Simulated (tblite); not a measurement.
# Run report: C₄H₉FO₂Si₂, geometry relaxation (part 1 of 4)

- system: C₄H₉FO₂Si₂
- method: GFN2-xTB geometry optimisation, gas phase (tblite 0.8.0)

It belongs to a series of runs on one base structure; here: O inserted into a C-Si bond.

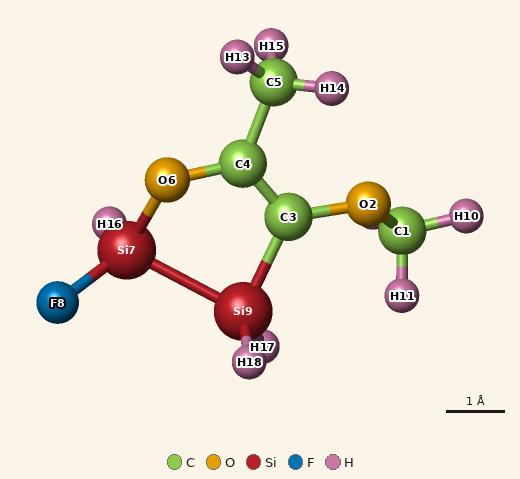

Figure 1. The input geometry (ball-and-stick view, seen at an oblique angle; atoms are numbered from 1 in the order of the input).

Key numbers:

- outcome: converged
- total energy: −804.4239 eV
- hardware: 1 CPU thread, shared host
- wall time: 2.1 s
- peak memory: 0.18 GiB

Input:
```
{"job": {"kind": "relax", "xc": "GFN2-xTB", "basis": "xTB"}, "charge": 0, "multiplicity": 1}
C     -2.337300    -0.943500     0.514100
O     -1.657800    -0.031600    -0.344400
C     -0.241700    -0.026600    -0.369900
C      0.455800     1.064500    -0.335300
C     -0.246600     2.417800    -0.213700
O      1.803800     0.996700    -0.374900
Si     2.530800    -0.424600     0.293500
F      3.941400    -0.901700    -0.449900
Si     0.731900    -1.579200    -0.492300
H     -3.463600    -0.825100     0.433200
H     -2.159600    -1.987800     0.151400
H     -2.019600    -0.919700     1.562100
H      0.419400     3.165000    -0.689600
H     -1.151300     2.366100    -0.815200
H     -0.425300     2.703900     0.818500
H      2.557500    -0.455300     1.768000
H      0.320800    -2.619100     0.409600
H      0.932700    -1.993700    -1.877000
```

The first line tells a small driver script what to run in tblite; the rest is the geometry in Å.

Launch command:
```bash
OMP_NUM_THREADS=1 python <driver script> task.json out
```

Output:
```
step      E/eV     max force
  0    -803.27340    4.113
  1    -803.56890    2.501
  2    -803.73392    1.069
  3    -803.86218    0.939
  4    -803.93551    0.847
  5    -804.00734    0.617
  6    -804.05428    0.562
  7    -804.10072    0.503
  8    -804.13479    0.496
  9    -804.16805    0.512
 10    -804.19251    0.409
 11    -804.21071    0.284
 12    -804.22570    0.264
 13    -804.23827    0.252
 14    -804.24822    0.241
 15    -804.25463    0.196
 16    -804.25851    0.166
 17    -804.26204    0.158
 18    -804.26627    0.213
 19    -804.27146    0.225
 20    -804.27711    0.178
 21    -804.28270    0.166
 22    -804.28845    0.158
 23    -804.29484    0.179
 24    -804.30139    0.189
 25    -804.30669    0.175
 26    -804.31060    0.153
 27    -804.31419    0.163
 28    -804.31797    0.150
 29    -804.32143    0.152
 30    -804.32440    0.116
 31    -804.32746    0.143
 32    -804.33121    0.172
 33    -804.33536    0.176
 34    -804.33910    0.145
 35    -804.34195    0.121
 36    -804.34418    0.122
 37    -804.34653    0.117
 38    -804.34913    0.130
 39    -804.35175    0.178
 40    -804.35445    0.155
 41    -804.35741    0.151
 42    -804.36077    0.122
 43    -804.36419    0.138
 44    -804.36787    0.151
 45    -804.37093    0.126
 46    -804.37318    0.105
 47    -804.37488    0.117
 48    -804.37655    0.124
 49    -804.37807    0.095
 50    -804.37948    0.089
 51    -804.38082    0.081
 52    -804.38227    0.110
 53    -804.38401    0.116
 54    -804.38597    0.093
 55    -804.38775    0.094
 56    -804.38939    0.093
 57    -804.39099    0.108
 58    -804.39265    0.093
 59    -804.39429    0.108
 60    -804.39602    0.088
 61    -804.39758    0.097
 62    -804.39934    0.108
 63    -804.40098    0.081
 64    -804.40207    0.070
 65    -804.40271    0.056
 66    -804.40327    0.054
 67    -804.40382    0.060
 68    -804.40434    0.053
 69    -804.40485    0.056
 70    -804.40532    0.054
 71    -804.40590    0.071
 72    -804.40661    0.075
 73    -804.40726    0.064
 74    -804.40776    0.054
 75    -804.40819    0.053
 76    -804.40870    0.059
 77    -804.40931    0.053
 78    -804.40992    0.073
 79    -804.41043    0.069
 80    -804.41085    0.051
 81    -804.41118    0.048
 82    -804.41142    0.039
 83    -804.41163    0.041
 84    -804.41189    0.050
 85    -804.41232    0.056
 86    -804.41317    0.078
 87    -804.41369    0.059
 88    -804.41401    0.030
 89    -804.41418    0.031
 90    -804.41439    0.037
 91    -804.41466    0.049
 92    -804.41500    0.049
 93    -804.41534    0.037
 94    -804.41565    0.042
 95    -804.41594    0.039
 96    -804.41623    0.041
 97    -804.41654    0.043
 98    -804.41691    0.046
 99    -804.41733    0.043
100    -804.41776    0.065
101    -804.41816    0.056
102    -804.41863    0.045
103    -804.41917    0.052
104    -804.41958    0.049
105    -804.41999    0.044
106    -804.42031    0.045
107    -804.42059    0.032
108    -804.42081    0.038
109    -804.42098    0.034
110    -804.42114    0.033
111    -804.42136    0.032
112    -804.42154    0.028
113    -804.42176    0.032
114    -804.42195    0.044
115    -804.42214    0.033
116    -804.42234    0.030
117    -804.42253    0.026
118    -804.42266    0.028
119    -804.42275    0.024
120    -804.42284    0.031
121    -804.42297    0.025
122    -804.42308    0.023
123    -804.42316    0.023
124    -804.42320    0.015
125    -804.42323    0.017
126    -804.42327    0.015
127    -804.42333    0.023
128    -804.42344    0.029
129    -804.42357    0.027
130    -804.42367    0.021
131    -804.42374    0.017
132    -804.42378    0.018
133    -804.42382    0.016
134    -804.42387    0.013
135    -804.42390    0.009
```

Trajectory as extended XYZ (Å, eV, eV/Å), 45 of the 136 frames kept, from step=0 to step=135:
```
18
Properties=species:S:1:pos:R:3:forces:R:3 step=0 energy=-803.27340
C    -2.3373   -0.9435    0.5141   -0.2270  -1.0350  -0.8580
O    -1.6578   -0.0316   -0.3444   -0.2390   0.5740   0.3290
C    -0.2417   -0.0266   -0.3699   -3.1880  -2.5760   0.3480
C     0.4558    1.0645   -0.3353    0.0200   2.6060   0.4400
C    -0.2466    2.4178   -0.2137    1.4840   0.0590  -1.0560
O     1.8038    0.9967   -0.3749    1.5380  -0.2730   0.9360
Si    2.5308   -0.4246    0.2935   -0.3940  -0.2210  -1.0260
F     3.9414   -0.9017   -0.4499   -1.0620   1.0140   0.7660
Si    0.7319   -1.5792   -0.4923    1.1850  -0.9580  -0.3050
H    -3.4636   -0.8251    0.4332    1.4160   0.4850   0.0150
H    -2.1596   -1.9878    0.1514    0.0490   0.4380   0.2010
H    -2.0196   -0.9197    1.5621   -0.0230   0.3700  -0.1650
H     0.4194    3.1650   -0.6896   -0.3340  -0.1740   0.3900
H    -1.1513    2.3661   -0.8152   -0.0940   0.0030   0.3950
H    -0.4253    2.7039    0.8185   -0.0970  -0.1360  -0.0910
H     2.5575   -0.4553    1.7680    0.5980   0.5410  -0.3780
H     0.3208   -2.6191    0.4096   -0.3480  -0.4810   0.1970
H     0.9327   -1.9937   -1.8770   -0.2850  -0.2370  -0.1360
18
Properties=species:S:1:pos:R:3:forces:R:3 step=3 energy=-803.86218
C    -2.3345   -0.9733    0.4894    0.2750   0.1840   0.0480
O    -1.6961   -0.0064   -0.3218    0.2440   0.1010   0.0480
C    -0.3043   -0.0630   -0.3481    0.0420  -0.4880   0.1010
C     0.4326    1.0603   -0.3174    0.4400   0.1220   0.1020
C    -0.2058    2.4209   -0.2425    0.0960  -0.2670   0.0300
O     1.8470    0.9845   -0.3181   -0.8640   0.0530   0.3650
Si    2.4976   -0.4274    0.2577   -0.3180   0.1190   0.4720
F     3.8923   -0.8396   -0.4115    0.1440   0.5220   0.0270
Si    0.7745   -1.6256   -0.5008   -0.5580  -0.2610   0.0070
H    -3.4006   -0.7948    0.4302   -0.1720   0.2410  -0.0990
H    -2.1500   -1.9863    0.1509    0.2020  -0.2880  -0.2070
H    -2.0236   -0.8999    1.5392    0.0650   0.0880  -0.0800
H     0.4223    3.1804   -0.6823    0.2170   0.1310  -0.0530
H    -1.1471    2.3681   -0.7893    0.0540   0.0450   0.0930
H    -0.4249    2.6937    0.7959    0.1160  -0.0700  -0.1680
H     2.5969   -0.4214    1.7336    0.4040   0.3140  -0.4120
H     0.3010   -2.6494    0.4178   -0.1390  -0.2640  -0.0490
H     0.9138   -2.0144   -1.8945   -0.2500  -0.2840  -0.2260
18
Properties=species:S:1:pos:R:3:forces:R:3 step=6 energy=-804.05428
C    -2.3162   -0.9745    0.4754   -0.1670   0.0620  -0.0120
O    -1.6925    0.0126   -0.3061    0.2790  -0.2460  -0.1960
C    -0.3069   -0.0957   -0.3244    0.0970   0.0480  -0.0480
C     0.4290    1.0329   -0.2977   -0.2670   0.2780  -0.0210
C    -0.1782    2.4046   -0.2570   -0.1530   0.1300   0.0330
O     1.7943    0.9864   -0.2440    0.2010  -0.0130   0.0520
Si    2.4457   -0.4308    0.2715    0.0680  -0.2870  -0.1490
F     3.8753   -0.7359   -0.3850    0.1040   0.3890  -0.1180
Si    0.7397   -1.6772   -0.5085   -0.2890   0.0960  -0.0710
H    -3.3784   -0.7538    0.4164   -0.1520  -0.0990  -0.0840
H    -2.1228   -2.0037    0.1294    0.0010   0.3380  -0.0270
H    -2.0149   -0.8807    1.5212    0.1280  -0.1140   0.1110
H     0.4474    3.1951   -0.6826    0.0350  -0.4250   0.0240
H    -1.1357    2.3732   -0.7667   -0.0110   0.0030  -0.2090
H    -0.4086    2.6802    0.7689    0.1540   0.0310   0.2330
H     2.6707   -0.3624    1.6854    0.2800   0.2000   0.4440
H     0.2720   -2.7029    0.4173   -0.0710  -0.2090  -0.0980
H     0.8713   -2.0612   -1.9253   -0.2360  -0.1830   0.1370
18
Properties=species:S:1:pos:R:3:forces:R:3 step=9 energy=-804.16805
C    -2.3187   -0.9615    0.4699    0.0200   0.0370   0.0260
O    -1.6694   -0.0041   -0.3260   -0.4600   0.1060  -0.1990
C    -0.2949   -0.1049   -0.3154   -0.1520   0.1990  -0.0550
C     0.4148    1.0394   -0.2856    0.2030  -0.2360   0.0870
C    -0.1860    2.4052   -0.2542   -0.0480  -0.0520   0.1260
O     1.7737    0.9834   -0.1881    0.2140  -0.1730  -0.0200
Si    2.4257   -0.4646    0.2829    0.2330   0.0640   0.2030
F     3.8799   -0.6110   -0.3879   -0.0720   0.2150  -0.1400
Si    0.6825   -1.7029   -0.5174    0.4020   0.0190   0.1760
H    -3.3853   -0.7403    0.3955    0.1040  -0.1000   0.0140
H    -2.1067   -1.9755    0.1099   -0.1420   0.0220   0.0280
H    -1.9950   -0.8838    1.5189   -0.0800  -0.0320  -0.1140
H     0.4750    3.1516   -0.6842    0.0730  -0.1040  -0.0620
H    -1.1329    2.3799   -0.7812   -0.0650   0.0710  -0.0550
H    -0.3775    2.6779    0.7820   -0.0240   0.1060   0.0840
H     2.7565   -0.2969    1.6976    0.0200  -0.0150  -0.0790
H     0.2431   -2.7653    0.3987   -0.0220  -0.0140  -0.1680
H     0.8064   -2.1202   -1.9269   -0.2040  -0.1120   0.1480
18
Properties=species:S:1:pos:R:3:forces:R:3 step=12 energy=-804.22570
C    -2.3214   -0.9508    0.4634   -0.0250  -0.0170  -0.1570
O    -1.6942   -0.0017   -0.3595    0.1780   0.0600   0.0370
C    -0.3089   -0.0986   -0.3211    0.0000  -0.2010  -0.1050
C     0.4226    1.0286   -0.2677   -0.1070   0.0010   0.0810
C    -0.1901    2.3987   -0.2412    0.1790  -0.0970  -0.0140
O     1.7837    0.9632   -0.1634   -0.2410   0.0020  -0.0190
Si    2.4443   -0.4756    0.3086    0.0830   0.1430   0.0180
F     3.8777   -0.5195   -0.4104    0.0430   0.0680  -0.1560
Si    0.6936   -1.7076   -0.5009    0.0130   0.0960   0.1070
H    -3.3841   -0.7463    0.3880   -0.1400  -0.0060   0.0810
H    -2.1156   -1.9596    0.1025   -0.0600  -0.1830  -0.0290
H    -1.9921   -0.8874    1.5078   -0.0260   0.1220  -0.0660
H     0.4954    3.1122   -0.6903    0.0120   0.0360   0.0030
H    -1.1335    2.3905   -0.7916    0.1690  -0.0130   0.2020
H    -0.3645    2.6899    0.7978   -0.0600   0.0490  -0.1340
H     2.8051   -0.2662    1.7036    0.0270  -0.0960   0.0540
H     0.2261   -2.7994    0.3682    0.0280   0.0470  -0.0660
H     0.7473   -2.1641   -1.9056   -0.0710  -0.0090   0.1640
18
Properties=species:S:1:pos:R:3:forces:R:3 step=15 energy=-804.25463
C    -2.3275   -0.9497    0.4440   -0.0960  -0.0810   0.0100
O    -1.6965    0.0030   -0.3732    0.0110  -0.1960  -0.0010
C    -0.3155   -0.1116   -0.3343    0.0460   0.0170   0.0480
C     0.4137    1.0144   -0.2492   -0.0630   0.0230  -0.0330
C    -0.1734    2.3880   -0.2346   -0.0160   0.1060   0.0010
O     1.7681    0.9526   -0.1499    0.0530   0.0950   0.0480
Si    2.4644   -0.4635    0.3210   -0.0100   0.0250  -0.1340
F     3.8779   -0.4603   -0.4410   -0.0050   0.0290  -0.0820
Si    0.7064   -1.7031   -0.4795   -0.0340  -0.0540  -0.0170
H    -3.3955   -0.7497    0.3926   -0.0370   0.0220  -0.0290
H    -2.1291   -1.9702    0.0951   -0.0480   0.0410  -0.0270
H    -1.9953   -0.8741    1.4886   -0.0090   0.0490  -0.0880
H     0.5105    3.0962   -0.6936    0.0770  -0.0050   0.0160
H    -1.1162    2.3939   -0.7738   -0.0180  -0.0550   0.0100
H    -0.3640    2.7029    0.7912    0.0400   0.0330   0.0290
H     2.8358   -0.2620    1.7123    0.0530  -0.0870   0.0670
H     0.2203   -2.8123    0.3458    0.0250   0.0030   0.1060
H     0.7072   -2.1883   -1.8733    0.0330   0.0350   0.0770
18
Properties=species:S:1:pos:R:3:forces:R:3 step=18 energy=-804.26627
C    -2.3411   -0.9579    0.4373    0.0380   0.0310  -0.0170
O    -1.6951   -0.0184   -0.3831   -0.0610   0.0410  -0.1430
C    -0.3132   -0.1159   -0.3326   -0.0350   0.0300   0.1010
C     0.4070    1.0159   -0.2457    0.0850   0.0170   0.0420
C    -0.1694    2.3945   -0.2311   -0.0280  -0.0350   0.0040
O     1.7653    0.9617   -0.1418   -0.0080   0.0160   0.0490
Si    2.4735   -0.4534    0.3126    0.0010   0.0070   0.0640
F     3.8788   -0.4389   -0.4668   -0.0440   0.0320  -0.0360
Si    0.7094   -1.7042   -0.4691    0.0710   0.0050   0.0910
H    -3.4082   -0.7493    0.3904    0.0090   0.0260  -0.0690
H    -2.1434   -1.9744    0.0890   -0.0700  -0.1010   0.0040
H    -1.9989   -0.8636    1.4729   -0.0300  -0.0420   0.0550
H     0.5256    3.0904   -0.6929    0.0070   0.0070   0.0060
H    -1.1127    2.3889   -0.7661   -0.0560   0.0410  -0.0390
H    -0.3588    2.7139    0.7933    0.0560   0.0310   0.0290
H     2.8502   -0.2778    1.7203    0.0060  -0.0870  -0.1940
H     0.2234   -2.8138    0.3537    0.0200   0.0010   0.1380
H     0.6989   -2.1914   -1.8520    0.0380  -0.0180  -0.0850
18
Properties=species:S:1:pos:R:3:forces:R:3 step=21 energy=-804.28270
C    -2.3575   -0.9685    0.4204    0.0590   0.0770  -0.0860
O    -1.6999   -0.0486   -0.4189    0.1440   0.0830   0.0070
C    -0.3144   -0.1189   -0.3105    0.0210  -0.0450  -0.0440
C     0.4023    1.0181   -0.2309   -0.0490   0.0000   0.1000
C    -0.1657    2.4019   -0.2273   -0.0040  -0.0670   0.0150
O     1.7609    0.9788   -0.1120   -0.0840  -0.1030   0.0590
Si    2.4832   -0.4386    0.3016    0.0120  -0.0670  -0.0290
F     3.8685   -0.3916   -0.5117   -0.0280   0.0150  -0.0210
Si    0.7218   -1.7107   -0.4413   -0.0820   0.0520  -0.0140
H    -3.4220   -0.7406    0.3724    0.0440  -0.0040  -0.0700
H    -2.1776   -1.9947    0.0807   -0.0630   0.0050   0.0850
H    -2.0100   -0.8534    1.4531   -0.0500  -0.1060   0.0090
H     0.5497    3.0822   -0.6899   -0.1580  -0.0400  -0.0180
H    -1.1144    2.3890   -0.7582    0.0590   0.1320   0.0030
H    -0.3389    2.7351    0.7983    0.0170  -0.0110  -0.0510
H     2.8819   -0.3144    1.6998    0.0490  -0.0240  -0.0640
H     0.2316   -2.8180    0.3938    0.0740   0.0970   0.0660
H     0.6917   -2.2006   -1.8312    0.0400   0.0070   0.0520
18
Properties=species:S:1:pos:R:3:forces:R:3 step=25 energy=-804.30669
C    -2.3710   -0.9693    0.3801   -0.0810  -0.0590   0.0730
O    -1.6843   -0.0780   -0.4660   -0.1110  -0.0380   0.1300
C    -0.3111   -0.1314   -0.2895   -0.0090   0.0300  -0.0920
C     0.3869    1.0133   -0.1849    0.0190  -0.0490  -0.0430
C    -0.1639    2.4000   -0.2157   -0.0210   0.0550   0.0280
O     1.7382    0.9794   -0.0412    0.0650  -0.0260   0.0790
Si    2.4968   -0.4399    0.2773    0.0350  -0.0660  -0.0090
F     3.8453   -0.3043   -0.5857    0.0070  -0.0320  -0.0460
Si    0.7208   -1.7160   -0.4056    0.0460  -0.0290  -0.0490
H    -3.4288   -0.7219    0.3213   -0.0250   0.0750  -0.0740
H    -2.2392   -2.0171    0.0832    0.0820   0.0700  -0.0880
H    -2.0389   -0.8633    1.4197   -0.0170   0.0200  -0.0270
H     0.5539    3.0593   -0.6958    0.0210   0.0040  -0.0920
H    -1.1086    2.4221   -0.7472   -0.0610  -0.0180   0.0290
H    -0.3056    2.7650    0.8001   -0.0850   0.0070   0.0680
H     2.9549   -0.3688    1.6542    0.0780   0.0020   0.0470
H     0.2609   -2.8032    0.4714    0.0520   0.0910   0.0370
H     0.6849   -2.2198   -1.7873    0.0060  -0.0360   0.0300
```

Hardware used: one thread of Arm Neoverse N1. The machine was shared with other jobs.
